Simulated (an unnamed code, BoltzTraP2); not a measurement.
NaBeF3 (invented, perovskite type), space group Pm-3m: electronic bands.

Level of theory: DFT PBE, scalar-relativistic, plane waves, PAW, in the unnamed code. Run with cutoff 420 eV, 6×6×6 k-mesh, Gaussian occupations, smearing width 0.01 eV, band mesh 14×14×14. Semilocal functionals usually give gaps that are too small, and light masses that are too light along with them. The structure was built on a prototype and is not known to exist; its stability against other structures was not tested. Without spin–orbit coupling the valence top is threefold; the coupling would split off one band and change the heavy-hole masses.

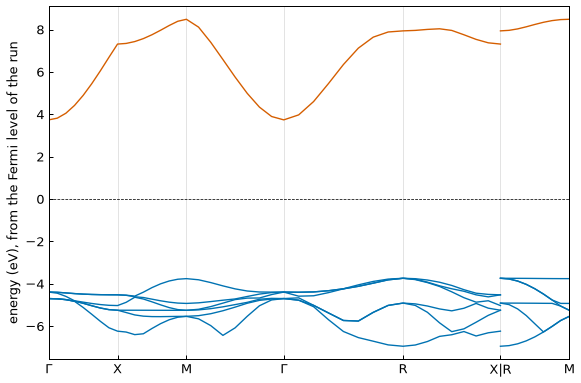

Electronic bands along the path; lines of filled and empty bands in two colours.

**Question.** Describe the result.

The 32 valence electrons fill 16 bands exactly, which allows a gap. On this path the gap is indirect, 7.48 eV, with the valence top at R and the conduction bottom at Γ. The least direct gap is 8.13 eV.

The electronic bands at the labelled points (eV, zero at the Fermi level of the run; v1 is the highest filled band, c1 the lowest empty one):

| point | v4 | v3 | v2 | v1 | c1 |
| --- | --- | --- | --- | --- | --- |
| Γ | -4.70 | -4.39 | -4.39 | -4.39 | 3.74 |
| X | -5.25 | -5.03 | -4.52 | -4.52 | 7.32 |
| M | -5.25 | -5.25 | -4.92 | -3.75 | 8.49 |
| Γ | -4.70 | -4.39 | -4.39 | -4.39 | 3.74 |
| R | -4.91 | -3.74 | -3.74 | -3.74 | 7.94 |
| X | -5.25 | -5.03 | -4.52 | -4.52 | 7.32 |
| jump to R | -4.91 | -3.74 | -3.74 | -3.74 | 7.94 |
| M | -5.25 | -5.25 | -4.92 | -3.75 | 8.49 |

Wall times in the study that this comes from, which may hold more runs than are used here (NaBeF3, 5 atoms), all on 4 threads of AMD EPYC 9R45 (Zen 5), shared host:

| program | run | level | k-mesh | cutoff | dense mesh | runs | wall time |
| --- | --- | --- | --- | --- | --- | --- | --- |
| unnamed code | SCF | PBE | 6×6×6 | 420 eV | – | 1 | 0.19 s |
| unnamed code | cell relaxation | PBE | 6×6×6 | 420 eV | – | 2 | 0.41 to 1.1 s each |
| unnamed code | SCF (altered settings) | PBE | 6×6×6 | 420 eV | – | 1 | 0.19 s |
| unnamed code | SCF, dense-mesh levels and bands, from a saved state | PBE | 6×6×6 | 420 eV | 14×14×14 | 1 | 0.62 s |
| unnamed code | SCF and states at listed k-points, from a saved state | PBE | 6×6×6 | 420 eV | – | 1 | 0.52 s |
| BoltzTraP2 | BoltzTraP2 interpolation and integration | PBE | – | – | 14×14×14 | 1 | 2.7 s |
| unnamed code | SCF and states at listed k-points | PBE | 6×6×6 | 420 eV | – | 6 | 0.27 to 0.37 s each |
| unnamed code | DFPT phonons | PBE | 6×6×6 | 420 eV | – | 1 | 3.8 s |
| unnamed code | SCF | RPBE | 6×6×6 | 420 eV | – | 1 | 0.26 s |
| unnamed code | SCF, dense-mesh levels and bands, from a saved state | RPBE | 6×6×6 | 420 eV | 14×14×14 | 1 | 0.63 s |
| unnamed code | SCF and states at listed k-points, from a saved state | RPBE | 6×6×6 | 420 eV | – | 1 | 0.54 s |
| BoltzTraP2 | BoltzTraP2 interpolation and integration | RPBE | – | – | 14×14×14 | 1 | 2.5 s |
| unnamed code | DFPT phonons and dynamical quadrupoles (altered settings) | PBE | 6×6×6 | 420 eV | – | 1 | 3.3 s |

[Hosts, paths, dates, database ids (printed as entryN), source tags and the programs' standing remarks are cut or masked in the printed files.]
